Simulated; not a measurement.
**C on Li(100): change of the work function**

Aim: the work function of Li(100) at several coverages of C (top site), and the dipole that each adsorbate carries.

Method: plane-wave DFT, PBEsol, built-in PAW.

## 1. The structure

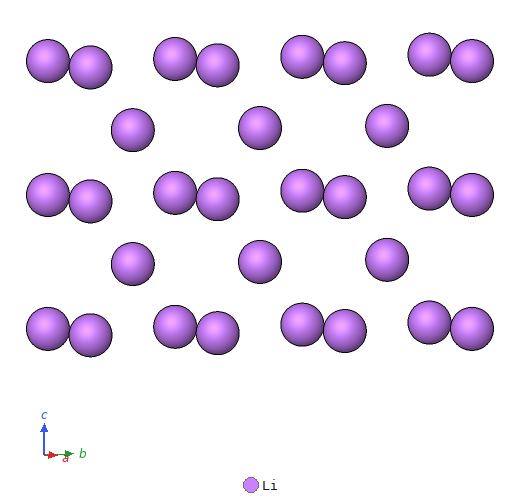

The cell as given, from the side, with the c axis up (lithium purple). 1×3×1 cells are drawn. Some periodic images of atoms are drawn too.

The cell holds 5 atoms: 5 Li. Cell: a = 3.490 Å, b = 3.490 Å, c = 24.980 Å, α = 90.0°, β = 90.0°, γ = 90.0°. Vacuum lies along c.

## 2. The clean slab

The bare slab comes first, as the zero from which every change is counted. The two lowest layers are held at bulk places and the upper ones relax. The dipole correction removes the false field that a one-sided slab makes across the periodic vacuum, so each face gets a flat vacuum level of its own.

input.yaml

```yaml
crystal:
  lattice:
    - [3.49, 0.0, 0.0]
    - [0.0, 3.49, 0.0]
    - [0.0, 0.0, 24.98]
  atoms:
    - { symbol: Li, position: [0.0, 0.0, 0.3602882306] }
    - { symbol: Li, position: [0.5, 0.5, 0.4301441153] }
    - { symbol: Li, position: [0.0, 0.0, 0.5] }
    - { symbol: Li, position: [0.5, 0.5, 0.5698558847] }
    - { symbol: Li, position: [0.0, 0.0, 0.6397117694] }
kpoints:
  mp_grid: { grid: [9, 9, 1] }
hamiltonian:
  xc: pbesol
scf:
  occupations: { method: fermi_dirac, width: 0.1 }
  convergence: { dr2_threshold: 1.0e-08 }
efield:
  axis: 3
  dipole_correction: true
  ramp_position: 0.97
  ramp_width: 0.06
relax:
  f_tol: 0.02
  max_steps: 60
  constraints: [{ sites: [0, 1] }]
output:
  write_potential: true
  write_density: true
  volumetric_format: npy
```

Started as:

```
$ dft run input.yaml --threads 4 --pin off --max-ram 6144MiB --backend cpu --events-out ev --progress --plain --runs-dir out
```

Numbers of over 12 decimals in the logs are rounded to 6 here.

Output:

```text
Engine: dft, aarch64-unknown-linux-gnu
Pseudopotentials: kind: paw
Pseudopotential: Li, paw, valence charge 3, recommended cutoff 420 eV (normal), Li.paw
Functional definition: PBEsol
  exchange = pbesol_x
  correlation = pbesol_c
Crystal: 5 atoms, lattice volume = 304.259 Å³
Basis set: ecut = 420 eV, 5903 PW (Γ), exchange–correlation on 48×48×360 points (8 copies of the dense FFT grid, shifted against one another)
Bands: 13, of which v1, the nominal top of the filled ones, is band 8 counted from 1 (7 counted from 0)
Symmetry: 8 space group operations
k-points: 15 of 81
Non-local potential: Li, projectors of the file, l = 0: 3, l = 1: 2, l = 2: 1
PAW form: soft (Blöchl's): semilocal exchange-correlation on the pseudo side does not see the compensation charge
PAW one-centre angular grid: Li, 110 points (default); XC on 64 Gauss nodes
Initial density: superposition of atomic densities (neutral atoms: chi_scale 0, normalization atom), corrected by the library's trained network
Initial wavefunctions: pseudopotential atomic-orbital guess
Functional: x = pbesol(κ = 0.804, μ = 0.123457), c = pbesol(β = 0.046)
SCF iter   1: F=—  HF=-1014.288812 eV  |F-HF|=—  |Δ(HF+E_count)|=         —  Δρ=1.00e-3  dr2=4.72e-3  ethr=1.77e-3  p=0.000 e·Å  D=8.57e-15 V/Å  ΔV_dip=-0.00 eV  dr2_dipole=2.04e-11  V_vac-E_F(+/−)=2.86/2.86 eV  ⟨swp⟩=7.3  Hψ=1409  notcnv=0
efield: sawtooth ramp at fractional position 0.9700 (set: `efield.ramp_position`, or a place that a band, a saddle search or an elastic batch's reference lends), width 0.0600; the density the first Hamiltonian is built on has a dipole p = 0.000 e·Å; the dipole correction subtracts the counter field D = 8.57e-15 V/Å, which shifts the + side's vacuum level by -0.00 eV against the − side's; the planar-averaged density in the ramp window peaks in size at 7.9e-6 e/Å³
preconditioner: auto → LDOS  [metal: Δε(μ)=0.122 eV  Ē_g=3.361 eV  σ=0.100 eV  W_gap=0.28  n_scr=12 (ndim 8)  ℏωp=4.8 eV  f_vac=0.528  D(μ)=2.31/eV (n_scr^D=8)  β→1.0]
SCF iter   2: F=—  HF=-1014.285195 eV  |F-HF|=—  |Δ(HF+E_count)|=   3.62e-3  Δρ=2.71e-4  dr2=1.57e-4  ethr=3.14e-5  p=0.000 e·Å  D=2.69e-6 V/Å  ΔV_dip=-0.00 eV  dr2_dipole=1.36e-9  V_vac-E_F(+/−)=2.97/2.97 eV  ⟨swp⟩=2.0  Hψ=466  notcnv=0
SCF iter   3: F=—  HF=-1014.285130 eV  |F-HF|=—  |Δ(HF+E_count)|=   6.52e-5  Δρ=5.77e-5  dr2=2.13e-5  ethr=1.05e-6  p=0.000 e·Å  D=2.08e-6 V/Å  ΔV_dip=-0.00 eV  dr2_dipole=2.97e-10  V_vac-E_F(+/−)=2.98/2.98 eV  ⟨swp⟩=2.0  Hψ=308  notcnv=0
SCF iter   4: F=—  HF=-1014.285097 eV  |F-HF|=—  |Δ(HF+E_count)|=   3.30e-5  Δρ=7.60e-6  dr2=1.03e-6  ethr=1.42e-7  p=0.000 e·Å  D=4.30e-7 V/Å  ΔV_dip=-0.00 eV  dr2_dipole=3.75e-12  V_vac-E_F(+/−)=2.99/2.99 eV  ⟨swp⟩=1.9  Hψ=220  notcnv=0
SCF iter   5: F=—  HF=-1014.285103 eV  |F-HF|=—  |Δ(HF+E_count)|=   6.04e-6  Δρ=1.97e-6  dr2=8.41e-8  ethr=6.84e-9  p=0.000 e·Å  D=9.14e-8 V/Å  ΔV_dip=-0.00 eV  dr2_dipole=9.52e-14  V_vac-E_F(+/−)=2.99/2.99 eV  ⟨swp⟩=2.0  Hψ=224  notcnv=0
SCF iter   6: F=-1014.285103 eV  HF=-1014.285103 eV  |F-HF|=1.41e-9  |Δ(HF+E_count)|=   3.38e-8  Δρ=3.83e-7  dr2=9.68e-10  ethr=6.67e-11  p=0.000 e·Å  D=2.19e-8 V/Å  ΔV_dip=-0.00 eV  dr2_dipole=4.92e-13  V_vac-E_F(+/−)=2.99/2.99 eV  ⟨swp⟩=7.5  Hψ=903  notcnv=0
SCF 1 converged in 6 iterations: F = -1014.285103 eV  dr2 = 9.68e-10
  greatest PAW one-centre occupation: 0.999 electrons in one spin orbital (limit 2), on the Li atom at site 1 (counted from 0), in its partial waves of l = 0
relax step   1: F+E_penalty+E_count = -1014.28510335 eV  Δ(F+E_penalty+E_count) = +0.000e0 eV  max|allowed force component| = 9.980e-2 eV/Å  Δτ_max = 0.0000 Å  (6 SCF iters, accepted)
Initial density: handed on by an earlier stage of this run
Initial wavefunctions: those handed on with the density
iter 1 solved again at ethr=1.43e-3 eV; its pass at ethr=3.10e-3 eV (dr2=2.15e-1 eV) is discarded
SCF iter   1: F=—  HF=-1014.309583 eV  |F-HF|=—  |Δ(HF+E_count)|=         —  Δρ=1.64e-3  dr2=2.18e-1  ethr=1.43e-3  p=-0.000 e·Å  D=-1.50e-7 V/Å  ΔV_dip=0.00 eV  dr2_dipole=4.54e-2  V_vac-E_F(+/−)=3.02/3.02 eV  ⟨swp⟩=1.0  Hψ=1062  notcnv=0
efield: sawtooth ramp at fractional position 0.9700 (set: `efield.ramp_position`, or a place that a band, a saddle search or an elastic batch's reference lends), width 0.0600; the density the first Hamiltonian is built on has a dipole p = -0.000 e·Å; the dipole correction subtracts the counter field D = -1.50e-7 V/Å, which shifts the + side's vacuum level by +0.00 eV against the − side's; the planar-averaged density in the ramp window peaks in size at 1.2e-6 e/Å³
preconditioner: auto → LDOS  [metal: Δε(μ)=0.088 eV  Ē_g=3.400 eV  σ=0.100 eV  W_gap=0.21  n_scr=12 (ndim 8)  ℏωp=4.8 eV  f_vac=0.535  D(μ)=2.15/eV (n_scr^D=8)  β→1.0]
SCF iter   2: F=—  HF=-1014.294609 eV  |F-HF|=—  |Δ(HF+E_count)|=   1.50e-2  Δρ=5.47e-4  dr2=1.52e-2  ethr=1.43e-3  p=0.007 e·Å  D=4.04e-3 V/Å  ΔV_dip=-0.10 eV  dr2_dipole=5.77e-3  V_vac-E_F(+/−)=2.88/2.98 eV  ⟨swp⟩=1.7  Hψ=211  notcnv=0
SCF iter   3: F=—  HF=-1014.294186 eV  |F-HF|=—  |Δ(HF+E_count)|=   4.23e-4  Δρ=1.12e-4  dr2=2.19e-4  ethr=1.01e-4  p=0.003 e·Å  D=1.72e-3 V/Å  ΔV_dip=-0.04 eV  dr2_dipole=9.67e-6  V_vac-E_F(+/−)=2.93/2.98 eV  ⟨swp⟩=1.5  Hψ=216  notcnv=0
SCF iter   4: F=—  HF=-1014.294192 eV  |F-HF|=—  |Δ(HF+E_count)|=   5.99e-6  Δρ=2.39e-5  dr2=1.79e-5  ethr=1.46e-6  p=0.002 e·Å  D=1.02e-3 V/Å  ΔV_dip=-0.03 eV  dr2_dipole=1.04e-5  V_vac-E_F(+/−)=2.95/2.98 eV  ⟨swp⟩=1.1  Hψ=204  notcnv=0
SCF iter   5: F=—  HF=-1014.294158 eV  |F-HF|=—  |Δ(HF+E_count)|=   3.37e-5  Δρ=6.75e-6  dr2=1.26e-6  ethr=1.19e-7  p=0.001 e·Å  D=6.23e-4 V/Å  ΔV_dip=-0.02 eV  dr2_dipole=9.45e-9  V_vac-E_F(+/−)=2.96/2.97 eV  ⟨swp⟩=1.6  Hψ=208  notcnv=0
SCF iter   6: F=—  HF=-1014.294161 eV  |F-HF|=—  |Δ(HF+E_count)|=   2.38e-6  Δρ=2.05e-6  dr2=4.59e-8  ethr=8.37e-9  p=0.001 e·Å  D=4.61e-4 V/Å  ΔV_dip=-0.01 eV  dr2_dipole=6.26e-10  V_vac-E_F(+/−)=2.96/2.97 eV  ⟨swp⟩=1.9  Hψ=216  notcnv=0
SCF iter   7: F=-1014.294161 eV  HF=-1014.294161 eV  |F-HF|=4.15e-11  |Δ(HF+E_count)|=   2.05e-8  Δρ=3.93e-7  dr2=1.94e-9  ethr=6.67e-11  p=0.001 e·Å  D=4.26e-4 V/Å  ΔV_dip=-0.01 eV  dr2_dipole=4.19e-10  V_vac-E_F(+/−)=2.96/2.97 eV  ⟨swp⟩=7.4  Hψ=883  notcnv=0
SCF 2 converged in 7 iterations: F = -1014.294161 eV  dr2 = 1.94e-9
  greatest PAW one-centre occupation: 0.999 electrons in one spin orbital (limit 2), on the Li atom at site 2 (counted from 0), in its partial waves of l = 0
relax step   2: F+E_penalty+E_count = -1014.29416086 eV  Δ(F+E_penalty+E_count) = -9.058e-3 eV  max|allowed force component| = 2.164e-2 eV/Å  Δτ_max = 0.1525 Å  (7 SCF iters, accepted)
iter 1 solved again at ethr=1.05e-3 eV; its pass at ethr=3.10e-3 eV (dr2=1.57e-1 eV) is discarded
SCF iter   1: F=—  HF=-1014.307399 eV  |F-HF|=—  |Δ(HF+E_count)|=         —  Δρ=1.46e-3  dr2=1.60e-1  ethr=1.05e-3  p=0.001 e·Å  D=4.26e-4 V/Å  ΔV_dip=-0.01 eV  dr2_dipole=3.12e-2  V_vac-E_F(+/−)=3.00/3.01 eV  ⟨swp⟩=1.0  Hψ=1068  notcnv=0
efield: sawtooth ramp at fractional position 0.9700 (set: `efield.ramp_position`, or a place that a band, a saddle search or an elastic batch's reference lends), width 0.0600; the density the first Hamiltonian is built on has a dipole p = 0.001 e·Å; the dipole correction subtracts the counter field D = 4.26e-4 V/Å, which shifts the + side's vacuum level by -0.01 eV against the − side's; the planar-averaged density in the ramp window peaks in size at 7.7e-7 e/Å³
preconditioner: auto → LDOS  [metal: Δε(μ)=0.113 eV  Ē_g=3.422 eV  σ=0.100 eV  W_gap=0.27  n_scr=12 (ndim 8)  ℏωp=4.8 eV  f_vac=0.541  D(μ)=2.09/eV (n_scr^D=8)  β→1.0]
SCF iter   2: F=—  HF=-1014.296876 eV  |F-HF|=—  |Δ(HF+E_count)|=   1.05e-2  Δρ=4.80e-4  dr2=1.22e-2  ethr=1.05e-3  p=0.006 e·Å  D=3.84e-3 V/Å  ΔV_dip=-0.10 eV  dr2_dipole=4.43e-3  V_vac-E_F(+/−)=2.86/2.96 eV  ⟨swp⟩=1.9  Hψ=219  notcnv=0
SCF iter   3: F=—  HF=-1014.296485 eV  |F-HF|=—  |Δ(HF+E_count)|=   3.91e-4  Δρ=9.83e-5  dr2=1.71e-4  ethr=8.13e-5  p=0.002 e·Å  D=1.47e-3 V/Å  ΔV_dip=-0.04 eV  dr2_dipole=5.63e-6  V_vac-E_F(+/−)=2.92/2.96 eV  ⟨swp⟩=1.5  Hψ=216  notcnv=0
SCF iter   4: F=—  HF=-1014.296497 eV  |F-HF|=—  |Δ(HF+E_count)|=   1.25e-5  Δρ=2.04e-5  dr2=1.32e-5  ethr=1.14e-6  p=0.001 e·Å  D=6.73e-4 V/Å  ΔV_dip=-0.02 eV  dr2_dipole=7.64e-6  V_vac-E_F(+/−)=2.94/2.96 eV  ⟨swp⟩=1.2  Hψ=208  notcnv=0
SCF iter   5: F=—  HF=-1014.296464 eV  |F-HF|=—  |Δ(HF+E_count)|=   3.33e-5  Δρ=5.80e-6  dr2=1.08e-6  ethr=8.83e-8  p=0.000 e·Å  D=2.51e-4 V/Å  ΔV_dip=-0.01 eV  dr2_dipole=5.60e-9  V_vac-E_F(+/−)=2.95/2.96 eV  ⟨swp⟩=1.7  Hψ=216  notcnv=0
SCF iter   6: F=—  HF=-1014.296466 eV  |F-HF|=—  |Δ(HF+E_count)|=   2.06e-6  Δρ=1.75e-6  dr2=3.16e-8  ethr=7.22e-9  p=0.000 e·Å  D=1.18e-4 V/Å  ΔV_dip=-0.00 eV  dr2_dipole=8.64e-12  V_vac-E_F(+/−)=2.96/2.96 eV  ⟨swp⟩=1.7  Hψ=213  notcnv=0
SCF iter   7: F=-1014.296466 eV  HF=-1014.296466 eV  |F-HF|=2.39e-12  |Δ(HF+E_count)|=   1.38e-8  Δρ=3.11e-7  dr2=1.06e-9  ethr=6.67e-11  p=0.000 e·Å  D=9.67e-5 V/Å  ΔV_dip=-0.00 eV  dr2_dipole=1.56e-10  V_vac-E_F(+/−)=2.96/2.96 eV  ⟨swp⟩=7.3  Hψ=875  notcnv=0
SCF 3 converged in 7 iterations: F = -1014.296466 eV  dr2 = 1.06e-9
  greatest PAW one-centre occupation: 1.000 electrons in one spin orbital (limit 2), on the Li atom at site 2 (counted from 0), in its partial waves of l = 0
relax step   3: F+E_penalty+E_count = -1014.29646606 eV  Δ(F+E_penalty+E_count) = -2.305e-3 eV  max|allowed force component| = 1.092e-2 eV/Å  Δτ_max = 0.1350 Å  (7 SCF iters, accepted)
NSCF: frozen V_eff on 15 k-points
the band table was solved once a step of the walk had ended and its energy, with any forces and stress, was formed, with the checks that follow a solve (1601 applications of the Hamiltonian). They found nothing against the state; the energy, forces and stress were not computed again (output.eigenvalues in the input reference)
WARN: The output density's exchange-correlation potential varies sharply where the density is thin. Do not read a vacuum level from v_tot or v_xc, or from such a field of the output density. On a cell that repeats whose density bears no net charge and no dipole along the vacuum's axis use v_es (v_loc + v_h of the components); under efield.dipole_correction with no amplitude use v_es + v_field, which holds any externa [...]
SCF converged after 7 iterations
Free energy (F): -1014.296466 eV
Harris-Foulkes:  -1014.296466 eV  (|F-HF|=2.39e-12)
Internal energy: -1014.219675 eV  (E = F + TS)
E sigma→0 (E₀):  -1014.258071 eV
Entropy (-TS):   -0.076791 eV (-15.358 meV/atom)
Fermi energy:    -1.519052 eV
Dipole field:    D = 0.000083 V/Å  (p = 0.000140 e·Å, saw-weighted, corrected)
Work function:   Φ+ = 2.9574 eV   Φ− = 2.9594 eV
Levels:          The Fermi level and band energies are counted from a zero that moves with the ramp; work functions are not
--- Per-component energies (eV) ---
  E_band       = -491.727163
  E_kinetic    = 104.207564
  E_local      = -3772.598824  (includes V_loc(G=0)·N_el)
  E_nonlocal   = -166.128302
  E_hartree    = 1731.584492
  E_xc         = -48.194264
  E_vxc        = -62.373012  (∫ρ·V_xc dr)
  E_paw        = -97.900921  (= ΣΔE_a)
  E_vpaw       = -58.005038  (= ΣTr[D̂ρ^β])
  E_aug_tail   = 0.000084  (compensation charges beyond the density's cutoff)
  E_efield     = 0.000000  (sawtooth field / dipole correction)
  E_vefield    = 0.000161  (∫n·V_field dr)
  E_ewald      = 1234.810496
  E_smearing   = -0.076791  (= −TS)
  E_closure    = -0.000000  (closes the sum)
  Σ components = -1014.296466   (vs F -1014.296466, Δ=0.00e0)
--- Forces (eV/Å), atoms counted from 1 ---
  atom   1  Li    -0.00000000     0.00000000    -0.01172525
  atom   2  Li     0.00000000     0.00000000     0.00082473
  atom   3  Li    -0.00000000     0.00000000     0.01092159
  atom   4  Li     0.00000000     0.00000000     0.00842215
  atom   5  Li     0.00000000     0.00000000    -0.00844069
  max |Σ_I F_I| component: 2.53e-6 eV/Å
--- Band table (eV; the first three rows and the last of 15) ---
  k-point 0: bands = [... 4 lower, -47.3911, -4.8233, -4.0322, -2.8215, -1.5337, -0.3042, 1.1180, 1.3379, ... 1 higher]
  k-point 1: bands = [... 4 lower, -47.3913, -4.7099, -3.9166, -2.7047, -1.4121, -0.1824, 1.2351, 1.4794, ... 1 higher]
  k-point 2: bands = [... 4 lower, -47.3921, -4.3684, -3.5707, -2.3618, -1.0745, 0.0860, 1.0939, 1.3952, ... 1 higher]
  k-point 14: bands = [... 4 lower, -47.3924, -1.4373, -1.0192, -0.4528, 0.0653, 0.8747, 1.6083, 1.6440, ... 1 higher]
--- Relaxed structure (3 steps of the walk, 3 accepted, 0 SCFs on fresh bases) ---
  F+E_penalty+E_count = -1014.29646606 eV   max|allowed force component| = 1.092e-2 eV/Å
  atoms:
    - { symbol: Li, position: [0.0, 0.0, 0.360288] }
    - { symbol: Li, position: [0.5, 0.5, 0.4301441153] }
    - { symbol: Li, position: [0, 0.0, 0.494211] }
    - { symbol: Li, position: [0.5, 0.5, 0.559170] }
    - { symbol: Li, position: [0, 0.0, 0.630271] }
```

The job ended after 3 s (4 threads of Arm Neoverse V2, shared host; peak memory 0.52 GiB; 11 s of CPU time).

Relaxation path:

| step | energy less that of the first step (eV) | largest force component (eV/Å) |
| --- | --- | --- |
| 1 | 0.0000 | 0.0998 |
| 2 | -0.0091 | 0.0216 |
| 3 | -0.0114 | 0.0109 |

Forces are held to the 8 operations that the run works with; a distortion that breaks them can't arise in this run.

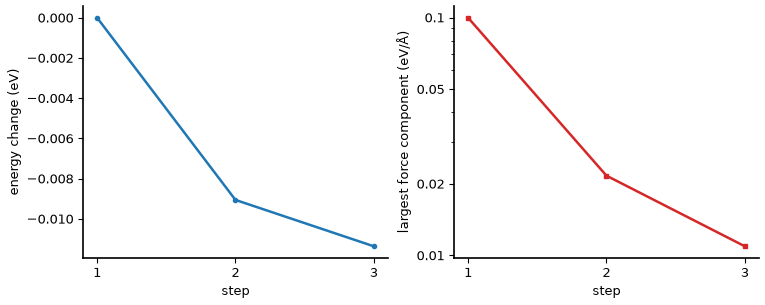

Energy and largest force along the relaxation.

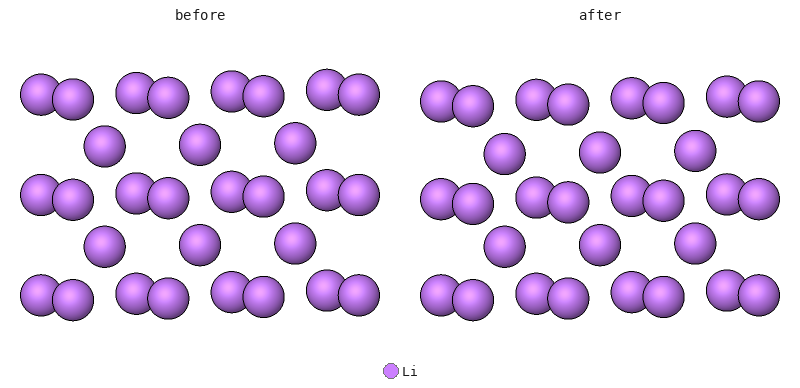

The structure before and after the relaxation, drawn at the same scale.

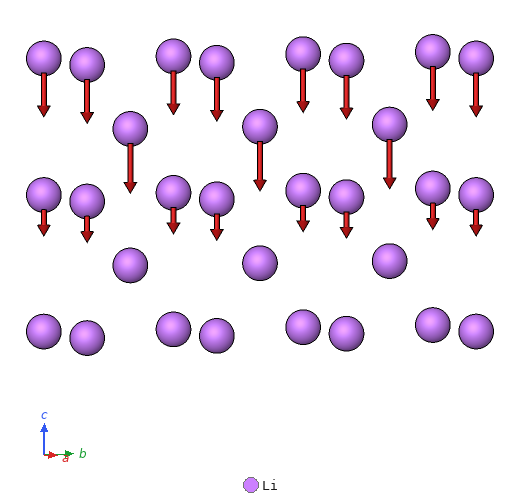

Displacements in the relaxation, exaggerated; the longest in the cell stands for 0.27 Å. 1×3×1 cells are drawn. Some periodic images of atoms are drawn too.

The atoms that moved most (Å):

| atom | dx | dy | dz | length |
| --- | --- | --- | --- | --- |
| Li4 | 0.000 | 0.000 | -0.267 | 0.267 |
| Li5 | 0.000 | 0.000 | -0.236 | 0.236 |
| Li3 | 0.000 | 0.000 | -0.145 | 0.145 |

The relaxed structure:

```xyz
5
Lattice="3.4900 0.0000 0.0000 0.0000 3.4900 0.0000 0.0000 0.0000 24.9800" Properties=species:S:1:pos:R:3
Li    0.0000    0.0000    9.0000
Li    1.7450    1.7450   10.7450
Li    0.0000    0.0000   12.3454
Li    1.7450    1.7450   13.9681
Li    0.0000    0.0000   15.7442
```

This step gave:

| Property | Result |
| --- | --- |
| energy at zero smearing | -1014.2581 eV |
| work function, upper face | 2.957 eV |
| dipole along the normal | 1.40e-4 e·Å |

Running mean over 1.745 Å of the planar mean; the ramp of the sawtooth is left out. Electron's electrostatic potential energy less the Fermi level against z:

| z (Å) | electron's electrostatic potential energy less the Fermi level (eV) |
| --- | --- |
| 4 | 2.96 |
| 5 | 2.95 |
| 6 | 2.90 |
| 7 | 2.59 |
| 8 | 0.990 |
| 9 | -0.802 |
| 10 | -0.696 |
| 11 | -0.763 |
| 12 | -0.819 |
| 13 | -0.875 |
| 14 | -0.643 |
| 15 | -0.677 |
| 16 | -0.645 |
| 17 | 1.64 |
| 18 | 2.72 |
| 19 | 2.92 |
| 20 | 2.95 |
| 21 | 2.96 |

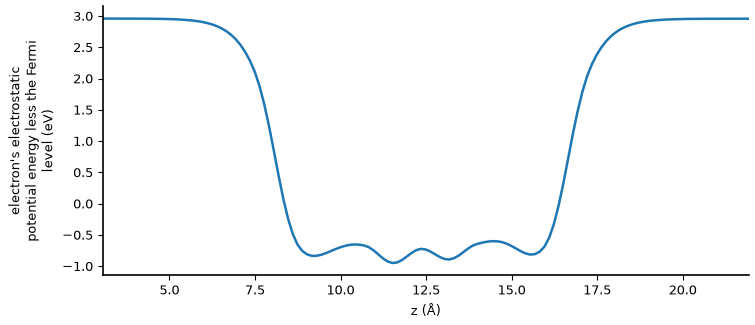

Electron's electrostatic potential energy less the Fermi level against z.

The relaxation took 3 steps and lowered the energy by 0.011 eV; the largest force on the free atoms ends at 0.011 eV/Å.

The work function of the upper face is 2.96 eV.

[end of part 1 of 6]

[Logs are printed without paths, hosts, clocks, repeated set-up lines and the standing remarks that a program may print on its own settings, such as how far it seeks lower states.]

[Hosts, paths, dates, database ids (printed as entryN), source tags and the programs' standing remarks are cut or masked in the printed files.]

[Maps of the electrostatic potential energy from the program leave out the sawtooth potential of an applied field or a dipole correction, so their vacuum need not be flat; planar profiles and work functions include it.]
